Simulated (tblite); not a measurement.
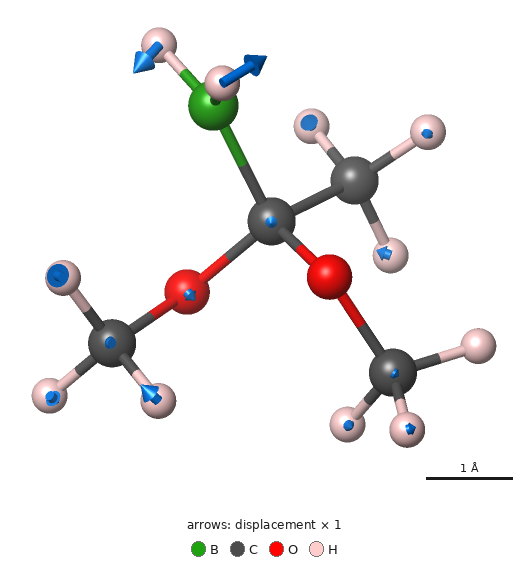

A relaxation of C4H11BO2. The starting structure is drawn; blue arrows show the displacements, at their true length. The two geometries are superimposed by the best rigid fit.

A ball-and-stick model, seen at a tilt.

These are results of tblite 0.8.0, GFN2-xTB geometry optimisation, gas phase, not measurements. 

Q: Describe the change and its energy.

A: An H atom moves most after the best rigid fit: 0.70 Å. By element the largest moves are H 0.70 Å, O 0.14 Å, C 0.11 Å, B 0.07 Å. Some distances before and after: B–C 1.629 → 1.589 Å, C–H 1.119 → 1.086 Å, B–H 1.187 → 1.163 Å, C–C 1.537 → 1.552 Å. Among the angles between lasting bonds that change: B–C–O 110.3° → 116.7°, B–C–C 105.4° → 101.5°, B–C–O 107.6° → 111.5°. Among other motions, groups turn about B–C by about 35°. The energy falls by 24.1 kJ/mol in 99 geometry steps.

Time and hardware: the GFN2-xTB geometry optimisation behind this (18 atoms in its input) took 0.44 s of wall time on one thread of Arm Neoverse V2, with a peak memory of 0.18 GiB. The host was shared with other jobs.
